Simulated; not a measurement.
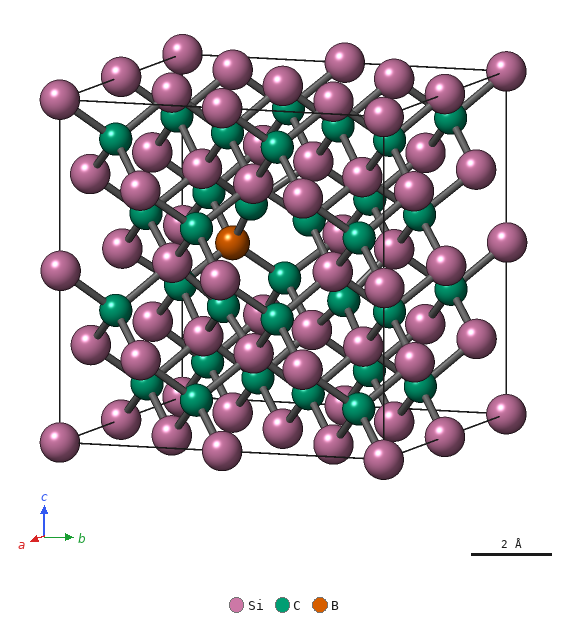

*The starting structure (ball-and-stick view of the cell of the calculation, seen slightly off an axis). An atom can appear more than once, as a periodic image.*

Si₃₀C₃₂B (charge −1): nudged elastic band (part 1 of 4)

Si₃₀C₃₂B (defect cell, 63 atoms in the cell, total charge −1), computed with DFT, PBEsol, PAW, plane waves.

### Input
```yaml
crystal:
  lattice:
    - [8.713706, 0.000000, 0.000000]
    - [0.000000, 8.713706, 0.000000]
    - [0.000000, 0.000000, 8.713706]
  atoms:
    - { symbol: Si, position: [0.000202, 0.000368, 0.999515] }
    - { symbol: Si, position: [0.003028, 0.003822, 0.500927] }
    - { symbol: Si, position: [0.999619, 0.501238, 0.999838] }
    - { symbol: Si, position: [0.003145, 0.496162, 0.498369] }
    - { symbol: Si, position: [0.501373, 0.000546, 0.999926] }
    - { symbol: Si, position: [0.496368, 0.002516, 0.498350] }
    - { symbol: Si, position: [0.499333, 0.499151, 0.998300] }
    - { symbol: Si, position: [0.249878, 0.249807, 0.999694] }
    - { symbol: Si, position: [0.250620, 0.748841, 0.998526] }
    - { symbol: Si, position: [0.251035, 0.748986, 0.501417] }
    - { symbol: Si, position: [0.748480, 0.250676, 0.999473] }
    - { symbol: Si, position: [0.749561, 0.252548, 0.503349] }
    - { symbol: Si, position: [0.750109, 0.750516, 0.998229] }
    - { symbol: Si, position: [0.749536, 0.748140, 0.501695] }
    - { symbol: Si, position: [0.250634, 0.003308, 0.252565] }
    - { symbol: Si, position: [0.250481, 0.001746, 0.746348] }
    - { symbol: Si, position: [0.248788, 0.494052, 0.252814] }
    - { symbol: Si, position: [0.248665, 0.498572, 0.744398] }
    - { symbol: Si, position: [0.748960, 0.000793, 0.250455] }
    - { symbol: Si, position: [0.750322, 0.999306, 0.749426] }
    - { symbol: Si, position: [0.749637, 0.503641, 0.251554] }
    - { symbol: Si, position: [0.748642, 0.502450, 0.746225] }
    - { symbol: Si, position: [0.002357, 0.250645, 0.252655] }
    - { symbol: Si, position: [0.002705, 0.249859, 0.747202] }
    - { symbol: Si, position: [0.000883, 0.750176, 0.249731] }
    - { symbol: Si, position: [0.999059, 0.750413, 0.749170] }
    - { symbol: Si, position: [0.493914, 0.251600, 0.255140] }
    - { symbol: Si, position: [0.498533, 0.249373, 0.743934] }
    - { symbol: Si, position: [0.501558, 0.748626, 0.250752] }
    - { symbol: Si, position: [0.503802, 0.746470, 0.745308] }
    - { symbol: C, position: [0.124806, 0.125208, 0.124644] }
    - { symbol: C, position: [0.132007, 0.131640, 0.619959] }
    - { symbol: C, position: [0.124756, 0.624487, 0.124585] }
    - { symbol: C, position: [0.124188, 0.625622, 0.624316] }
    - { symbol: C, position: [0.623453, 0.126753, 0.126984] }
    - { symbol: C, position: [0.625540, 0.124447, 0.624317] }
    - { symbol: C, position: [0.625249, 0.625383, 0.123566] }
    - { symbol: C, position: [0.637196, 0.632891, 0.631854] }
    - { symbol: C, position: [0.374638, 0.374959, 0.124025] }
    - { symbol: C, position: [0.341751, 0.342278, 0.624913] }
    - { symbol: C, position: [0.374491, 0.876622, 0.124441] }
    - { symbol: C, position: [0.376112, 0.874753, 0.624847] }
    - { symbol: C, position: [0.875744, 0.374920, 0.125282] }
    - { symbol: C, position: [0.876848, 0.375440, 0.625966] }
    - { symbol: C, position: [0.874923, 0.875844, 0.124868] }
    - { symbol: C, position: [0.878232, 0.878463, 0.624082] }
    - { symbol: C, position: [0.366016, 0.132558, 0.382912] }
    - { symbol: C, position: [0.374426, 0.124630, 0.874998] }
    - { symbol: C, position: [0.360512, 0.634854, 0.360283] }
    - { symbol: C, position: [0.375454, 0.622875, 0.871498] }
    - { symbol: C, position: [0.875041, 0.125579, 0.374650] }
    - { symbol: C, position: [0.875540, 0.125588, 0.874310] }
    - { symbol: C, position: [0.878008, 0.625313, 0.374733] }
    - { symbol: C, position: [0.876555, 0.624968, 0.875964] }
    - { symbol: C, position: [0.131831, 0.365664, 0.382336] }
    - { symbol: C, position: [0.124476, 0.374511, 0.875760] }
    - { symbol: C, position: [0.124684, 0.876674, 0.374225] }
    - { symbol: C, position: [0.125485, 0.875862, 0.873674] }
    - { symbol: C, position: [0.635026, 0.367019, 0.366211] }
    - { symbol: C, position: [0.623138, 0.375121, 0.871792] }
    - { symbol: C, position: [0.624507, 0.876064, 0.375138] }
    - { symbol: C, position: [0.624575, 0.876352, 0.875413] }
    - { symbol: B, position: [0.248768, 0.249063, 0.494582] }
  symmetry: { detect: false }
kpoints:
  mp_grid: { grid: [1, 1, 1], shift: [0.25, 0.25, 0.25] }
hamiltonian:
  xc: pbesol
total_charge: -1
scf:
  occupations: { method: fermi_dirac, width: 0.01 }
neb:
  images: 5
  f_tol: 0.06
  max_iterations: 90
  relax_end_points: true
  final_atoms:
    - { symbol: Si, position: [0.000202, 0.000368, 0.999515] }
    - { symbol: Si, position: [0.003028, 0.003822, 0.500927] }
    - { symbol: Si, position: [0.999619, 0.501238, 0.999838] }
    - { symbol: Si, position: [0.003145, 0.496162, 0.498369] }
    - { symbol: Si, position: [0.501373, 0.000546, 0.999926] }
    - { symbol: Si, position: [0.496368, 0.002516, 0.498350] }
    - { symbol: Si, position: [0.499333, 0.499151, 0.998300] }
    - { symbol: Si, position: [0.249878, 0.249807, 0.999694] }
    - { symbol: Si, position: [0.250620, 0.748841, 0.998526] }
    - { symbol: Si, position: [0.251035, 0.748986, 0.501417] }
    - { symbol: Si, position: [0.748480, 0.250676, 0.999473] }
    - { symbol: Si, position: [0.749561, 0.252548, 0.503349] }
    - { symbol: Si, position: [0.750109, 0.750516, 0.998229] }
    - { symbol: Si, position: [0.749536, 0.748140, 0.501695] }
    - { symbol: Si, position: [0.250634, 0.003308, 0.252565] }
    - { symbol: Si, position: [0.250481, 0.001746, 0.746348] }
    - { symbol: Si, position: [0.248788, 0.494052, 0.252814] }
    - { symbol: Si, position: [0.248665, 0.498572, 0.744398] }
    - { symbol: Si, position: [0.748960, 0.000793, 0.250455] }
    - { symbol: Si, position: [0.750322, 0.999306, 0.749426] }
    - { symbol: Si, position: [0.749637, 0.503641, 0.251554] }
    - { symbol: Si, position: [0.748642, 0.502450, 0.746225] }
    - { symbol: Si, position: [0.002357, 0.250645, 0.252655] }
    - { symbol: Si, position: [0.002705, 0.249859, 0.747202] }
    - { symbol: Si, position: [0.000883, 0.750176, 0.249731] }
    - { symbol: Si, position: [0.999059, 0.750413, 0.749170] }
    - { symbol: Si, position: [0.493914, 0.251600, 0.255140] }
    - { symbol: Si, position: [0.498533, 0.249373, 0.743934] }
    - { symbol: Si, position: [0.501558, 0.748626, 0.250752] }
    - { symbol: Si, position: [0.503802, 0.746470, 0.745308] }
    - { symbol: C, position: [0.124806, 0.125208, 0.124644] }
    - { symbol: C, position: [0.132007, 0.131640, 0.619959] }
    - { symbol: C, position: [0.124756, 0.624487, 0.124585] }
    - { symbol: C, position: [0.124188, 0.625622, 0.624316] }
    - { symbol: C, position: [0.623453, 0.126753, 0.126984] }
    - { symbol: C, position: [0.625540, 0.124447, 0.624317] }
    - { symbol: C, position: [0.625249, 0.625383, 0.123566] }
    - { symbol: C, position: [0.637196, 0.632891, 0.631854] }
    - { symbol: C, position: [0.374638, 0.374959, 0.124025] }
    - { symbol: C, position: [0.341751, 0.342278, 0.624913] }
    - { symbol: C, position: [0.374491, 0.876622, 0.124441] }
    - { symbol: C, position: [0.376112, 0.874753, 0.624847] }
    - { symbol: C, position: [0.875744, 0.374920, 0.125282] }
    - { symbol: C, position: [0.876848, 0.375440, 0.625966] }
    - { symbol: C, position: [0.874923, 0.875844, 0.124868] }
    - { symbol: C, position: [0.878232, 0.878463, 0.624082] }
    - { symbol: C, position: [0.366016, 0.132558, 0.382912] }
    - { symbol: C, position: [0.374426, 0.124630, 0.874998] }
    - { symbol: C, position: [0.360512, 0.634854, 0.360283] }
    - { symbol: C, position: [0.375454, 0.622875, 0.871498] }
    - { symbol: C, position: [0.875041, 0.125579, 0.374650] }
    - { symbol: C, position: [0.875540, 0.125588, 0.874310] }
    - { symbol: C, position: [0.878008, 0.625313, 0.374733] }
    - { symbol: C, position: [0.876555, 0.624968, 0.875964] }
    - { symbol: C, position: [0.131831, 0.365664, 0.382336] }
    - { symbol: C, position: [0.124476, 0.374511, 0.875760] }
    - { symbol: C, position: [0.124684, 0.876674, 0.374225] }
    - { symbol: C, position: [0.125485, 0.875862, 0.873674] }
    - { symbol: C, position: [0.635026, 0.367019, 0.366211] }
    - { symbol: C, position: [0.623138, 0.375121, 0.871792] }
    - { symbol: C, position: [0.624507, 0.876064, 0.375138] }
    - { symbol: C, position: [0.624575, 0.876352, 0.875413] }
    - { symbol: B, position: [0.500000, 0.500000, 0.500000] }
```

Machine: 1 × NVIDIA H100 80GB HBM3, 4 threads of AMD EPYC, 45 GiB of memory available, shared host.

Command:
```bash
dft run in.yaml --threads 4 --pin off --max-ram 42750MiB --runs-dir r --events-out ev --progress --plain --backend cuda --devices 0, --max-vram 37GiB
```

### Log
```
Pseudopotentials: kind: paw
Functional definition: PBEsol
  exchange = pbesol_x
  correlation = pbesol_c
parallel-image band execution: 3 concurrent image workers
NEB image 0
Crystal: 63 atoms, lattice volume = 661.620 Å³
Basis set: ecut = 420 eV, 13037 PW (Γ), exchange–correlation on 120×120×120 points (8 copies of the dense FFT grid, shifted against one another)
Bands: 189, of which v1, the nominal top of the filled ones, is band 126 counted from 1 (125 counted from 0)
Symmetry: 1 space group operations
k-points: 1
Non-local potential: Si, projectors of the file, l = 0: 2, l = 1: 2, l = 2: 2
Non-local potential: C, projectors of the file, l = 0: 2, l = 1: 2, l = 2: 1
Non-local potential: B, projectors of the file, l = 0: 2, l = 1: 2, l = 2: 1
PAW form: soft (Blöchl's): semilocal exchange-correlation on the pseudo side does not see the compensation charge
PAW frozen core: Si, regenerated for the run's functional, and the local potential with it (the file was generated under x = pbe(κ = 0.804, μ = 0.2195149727645171), c = pbe(β = 0.06672455060314922))
PAW frozen core: C, regenerated for the run's functional, and the local potential with it (the file was generated under x = pbe(κ = 0.804, μ = 0.2195149727645171), c = pbe(β = 0.06672455060314922))
PAW frozen core: B, regenerated for the run's functional, and the local potential with it (the file was generated under x = pbe(κ = 0.804, μ = 0.2195149727645171), c = pbe(β = 0.06672455060314922))
PAW one-centre angular grid: Si, 110 points (default); XC on 64 Gauss nodes
PAW one-centre angular grid: C, 110 points (default); XC on 64 Gauss nodes
PAW one-centre angular grid: B, 110 points (default); XC on 64 Gauss nodes
Initial density: superposition of atomic densities (neutral atoms scaled as one to the charged cell's electrons: chi_scale 0, normalization atom), corrected by the library's trained network
Initial wavefunctions: pseudopotential atomic-orbital guess
Functional: x = pbesol(κ = 0.804, μ = 0.12345679012345678), c = pbesol(β = 0.046)
SCF iter   1: F=—  HF=-26689.671420 eV  |F-HF|=—  |Δ(HF+E_count)|=         —  Δρ=1.58e-2  dr2=3.59e0  ethr=1.77e-3  ⟨swp⟩=6.0  Hψ=867  notcnv=0  defer=28
preconditioner: auto → Resta (q_TF=auto, 2.323 Å⁻¹)  ε∞=4.9  [insulator: Δε(μ)=0.666 eV  Ē_g=11.650 eV  σ=0.010 eV  W_gap=1.00  n_scr=146 (ndim 8)  ℏωp=22.9 eV  f_vac=0.000  D(μ)=0.00/eV (n_scr^D=0)  ε∞_Penn≈4.9]
SCF iter   2: F=—  HF=-26688.979983 eV  |F-HF|=—  |Δ(HF+E_count)|=   6.91e-1  Δρ=6.06e-3  dr2=5.86e-1  ethr=1.43e-3  ⟨swp⟩=2.0  Hψ=224  notcnv=0  defer=53
SCF iter   3: F=—  HF=-26689.195780 eV  |F-HF|=—  |Δ(HF+E_count)|=   2.16e-1  Δρ=2.53e-2  dr2=1.04e1  ethr=2.33e-4  ⟨swp⟩=2.0  Hψ=200  notcnv=0  defer=58  recentre
SCF iter   4: F=—  HF=-26688.916208 eV  |F-HF|=—  |Δ(HF+E_count)|=   2.80e-1  Δρ=1.63e-2  dr2=4.29e0  ethr=2.33e-4  ⟨swp⟩=3.0  Hψ=224  notcnv=0  defer=55
SCF iter   5: F=—  HF=-26689.238708 eV  |F-HF|=—  |Δ(HF+E_count)|=   3.23e-1  Δρ=1.35e-2  dr2=2.47e0  ethr=2.33e-4  ⟨swp⟩=3.0  Hψ=256  notcnv=0  defer=55
SCF iter   6: F=—  HF=-26689.021449 eV  |F-HF|=—  |Δ(HF+E_count)|=   2.17e-1  Δρ=8.94e-3  dr2=1.19e0  ethr=2.33e-4  ⟨swp⟩=2.0  Hψ=221  notcnv=0  defer=55
SCF iter   7: F=—  HF=-26688.895999 eV  |F-HF|=—  |Δ(HF+E_count)|=   1.25e-1  Δρ=4.57e-3  dr2=3.50e-1  ethr=2.33e-4  ⟨swp⟩=2.0  Hψ=136  notcnv=0  defer=55
SCF iter   8: F=—  HF=-26688.878647 eV  |F-HF|=—  |Δ(HF+E_count)|=   1.74e-2  Δρ=2.27e-3  dr2=8.15e-2  ethr=1.39e-4  ⟨swp⟩=1.0  Hψ=218  notcnv=0  defer=58
SCF iter   9: F=—  HF=-26688.878303 eV  |F-HF|=—  |Δ(HF+E_count)|=   3.45e-4  Δρ=2.80e-3  dr2=1.31e-1  ethr=3.23e-5  ⟨swp⟩=1.0  Hψ=131  notcnv=0  defer=58
SCF iter  10: F=—  HF=-26688.872582 eV  |F-HF|=—  |Δ(HF+E_count)|=   5.72e-3  Δρ=1.06e-3  dr2=1.55e-2  ethr=3.23e-5  ⟨swp⟩=2.0  Hψ=132  notcnv=0  defer=58
SCF iter  11: F=—  HF=-26688.871747 eV  |F-HF|=—  |Δ(HF+E_count)|=   8.35e-4  Δρ=1.53e-3  dr2=3.93e-2  ethr=6.14e-6  ⟨swp⟩=2.0  Hψ=135  notcnv=0  defer=58  recentre
SCF iter  12: F=—  HF=-26688.870496 eV  |F-HF|=—  |Δ(HF+E_count)|=   1.25e-3  Δρ=1.54e-3  dr2=3.78e-2  ethr=6.14e-6  ⟨swp⟩=2.0  Hψ=132  notcnv=0  defer=58
SCF iter  13: F=—  HF=-26688.869003 eV  |F-HF|=—  |Δ(HF+E_count)|=   1.49e-3  Δρ=3.59e-4  dr2=2.12e-3  ethr=6.14e-6  ⟨swp⟩=1.0  Hψ=131  notcnv=0  defer=58
SCF iter  14: F=—  HF=-26688.867895 eV  |F-HF|=—  |Δ(HF+E_count)|=   1.11e-3  Δρ=6.83e-5  dr2=7.52e-5  ethr=8.42e-7  ⟨swp⟩=1.0  Hψ=131  notcnv=0  defer=58
SCF iter  15: F=—  HF=-26688.873103 eV  |F-HF|=—  |Δ(HF+E_count)|=   5.21e-3  Δρ=1.48e-5  dr2=2.59e-6  ethr=2.98e-8  ⟨swp⟩=2.0  Hψ=135  notcnv=0  defer=58
SCF iter  16: F=—  HF=-26688.873103 eV  |F-HF|=—  |Δ(HF+E_count)|=   8.62e-8  Δρ=1.84e-5  dr2=5.69e-6  ethr=1.03e-9  ⟨swp⟩=2.0  Hψ=207  notcnv=0  defer=58
SCF iter  17: F=—  HF=-26688.873103 eV  |F-HF|=—  |Δ(HF+E_count)|=   3.57e-8  Δρ=2.17e-5  dr2=8.03e-6  ethr=1.03e-9  ⟨swp⟩=1.0  Hψ=131  notcnv=0  defer=58
SCF iter  18: F=—  HF=-26688.873103 eV  |F-HF|=—  |Δ(HF+E_count)|=   1.44e-7  Δρ=2.96e-6  dr2=1.43e-7  ethr=1.03e-9  ⟨swp⟩=1.0  Hψ=131  notcnv=0  defer=58
SCF iter  19: F=-26688.873103 eV  HF=-26688.873103 eV  |F-HF|=9.67e-9  |Δ(HF+E_count)|=   4.35e-9  Δρ=7.67e-7  dr2=1.08e-8  ethr=3.97e-11  ⟨swp⟩=4.0  Hψ=440  notcnv=0
SCF 1 converged in 19 iterations: F = -26688.873103 eV  dr2 = 1.08e-8
NSCF: frozen V_eff on 1 k-points
NEB image 6
preconditioner: auto → Resta (q_TF=auto, 2.323 Å⁻¹)  ε∞=4.9  [insulator: Δε(μ)=0.338 eV  Ē_g=11.542 eV  σ=0.010 eV  W_gap=1.00  n_scr=146 (ndim 8)  ℏωp=22.9 eV  f_vac=0.000  D(μ)=0.00/eV (n_scr^D=0)  ε∞_Penn≈4.9]
NSCF: frozen V_eff on 1 k-points
NEB end point (image 0): max|allowed force component| = 1.850e-2 eV/Å (the criterion of neb.relax_end_points is 1.200e-2)
NEB end point (image 6): max|allowed force component| = 2.524e0 eV/Å (the criterion of neb.relax_end_points is 1.200e-2)
NEB image 0, for its relaxation
Initial density: handed on by an earlier stage of this run
Initial wavefunctions: those handed on with the density
preconditioner: auto → Resta (q_TF=auto, 2.323 Å⁻¹)  ε∞=4.8  [insulator: Δε(μ)=0.058 eV  Ē_g=11.694 eV  σ=0.010 eV  W_gap=0.90  n_scr=146 (ndim 8)  ℏωp=22.9 eV  f_vac=0.000  D(μ)=19.74/eV (n_scr^D=146)  ε∞_Penn≈4.8]
NEB image 0, for its relaxation
preconditioner: auto → Resta (q_TF=auto, 2.323 Å⁻¹)  ε∞=4.8  [insulator: Δε(μ)=0.058 eV  Ē_g=11.694 eV  σ=0.010 eV  W_gap=0.90  n_scr=146 (ndim 8)  ℏωp=22.9 eV  f_vac=0.000  D(μ)=19.69/eV (n_scr^D=146)  ε∞_Penn≈4.8]
NEB image 0, for its relaxation
preconditioner: auto → Resta (q_TF=auto, 2.323 Å⁻¹)  ε∞=4.8  [insulator: Δε(μ)=0.056 eV  Ē_g=11.694 eV  σ=0.010 eV  W_gap=0.89  n_scr=146 (ndim 8)  ℏωp=22.9 eV  f_vac=0.000  D(μ)=21.21/eV (n_scr^D=170)  ε∞_Penn≈4.8]
NEB image 0
preconditioner: auto → Resta (q_TF=auto, 2.323 Å⁻¹)  ε∞=4.8  [insulator: Δε(μ)=0.053 eV  Ē_g=11.694 eV  σ=0.010 eV  W_gap=0.87  n_scr=146 (ndim 8)  ℏωp=22.9 eV  f_vac=0.000  D(μ)=24.21/eV (n_scr^D=178)  ε∞_Penn≈4.8]
NSCF: frozen V_eff on 1 k-points
NEB end point (image 0): relaxed in 22 SCF iterations, 0.000207 eV lower, largest move of an atom 0.006 Å; not tested for a saddle point
NEB image 6, for its relaxation
preconditioner: auto → Resta (q_TF=auto, 2.323 Å⁻¹)  ε∞=4.9  [insulator: Δε(μ)=0.031 eV  Ē_g=11.584 eV  σ=0.010 eV  W_gap=0.65  n_scr=146 (ndim 8)  ℏωp=22.9 eV  f_vac=0.000  D(μ)=57.90/eV (n_scr^D=738)  ε∞_Penn≈4.9]
NEB image 6, for its relaxation
preconditioner: auto → Resta (q_TF=auto, 2.323 Å⁻¹)  ε∞=4.9  [insulator: Δε(μ)=0.157 eV  Ē_g=11.652 eV  σ=0.010 eV  W_gap=1.00  n_scr=146 (ndim 8)  ℏωp=22.9 eV  f_vac=0.000  D(μ)=0.16/eV (n_scr^D=0)  ε∞_Penn≈4.9]
NEB image 6, for its relaxation
preconditioner: auto → Resta (q_TF=auto, 2.323 Å⁻¹)  ε∞=4.9  [insulator: Δε(μ)=0.131 eV  Ē_g=11.673 eV  σ=0.010 eV  W_gap=1.00  n_scr=146 (ndim 8)  ℏωp=22.9 eV  f_vac=0.000  D(μ)=0.59/eV (n_scr^D=0)  ε∞_Penn≈4.9]
NEB image 6, for its relaxation
preconditioner: auto → Resta (q_TF=auto, 2.323 Å⁻¹)  ε∞=4.8  [insulator: Δε(μ)=0.080 eV  Ē_g=11.684 eV  σ=0.010 eV  W_gap=0.96  n_scr=146 (ndim 8)  ℏωp=22.9 eV  f_vac=0.000  D(μ)=7.18/eV (n_scr^D=26)  ε∞_Penn≈4.8]
NEB image 6, for its relaxation
preconditioner: auto → Resta (q_TF=auto, 2.323 Å⁻¹)  ε∞=4.8  [insulator: Δε(μ)=0.036 eV  Ē_g=11.698 eV  σ=0.010 eV  W_gap=0.72  n_scr=146 (ndim 8)  ℏωp=22.9 eV  f_vac=0.000  D(μ)=48.12/eV (n_scr^D=514)  ε∞_Penn≈4.8]
NEB image 6, for its relaxation
preconditioner: auto → Kerker (q_TF=auto, 2.323 Å⁻¹)  [metal: Δε(μ)=0.012 eV  Ē_g=11.697 eV  σ=0.010 eV  W_gap=0.28  n_scr=146 (ndim 8)  ℏωp=22.9 eV  f_vac=0.000  D(μ)=91.92/eV (n_scr^D=1364)]
preconditioner: auto → Resta (q_TF=auto, 2.323 Å⁻¹)  ε∞=4.8  [insulator: Δε(μ)=0.095 eV  Ē_g=11.697 eV  σ=0.010 eV  W_gap=0.98  n_scr=146 (ndim 8)  ℏωp=22.9 eV  f_vac=0.000  D(μ)=4.07/eV (n_scr^D=18)  ε∞_Penn≈4.8]
NEB image 6, for its relaxation
preconditioner: auto → Resta (q_TF=auto, 2.323 Å⁻¹)  ε∞=4.8  [insulator: Δε(μ)=0.040 eV  Ē_g=11.697 eV  σ=0.010 eV  W_gap=0.76  n_scr=146 (ndim 8)  ℏωp=22.9 eV  f_vac=0.000  D(μ)=42.53/eV (n_scr^D=460)  ε∞_Penn≈4.8]
NEB image 6, for its relaxation
preconditioner: auto → Resta (q_TF=auto, 2.323 Å⁻¹)  ε∞=4.8  [insulator: Δε(μ)=0.186 eV  Ē_g=11.688 eV  σ=0.010 eV  W_gap=1.00  n_scr=146 (ndim 8)  ℏωp=22.9 eV  f_vac=0.000  D(μ)=0.04/eV (n_scr^D=0)  ε∞_Penn≈4.8]
```

Time and hardware: the PBEsol path search behind this (63 atoms in its input) took 3.4 min (wall time) on one NVIDIA H100 GPU, with 4 threads of AMD EPYC 7R13. The machine was shared with other jobs. The program was a development build.
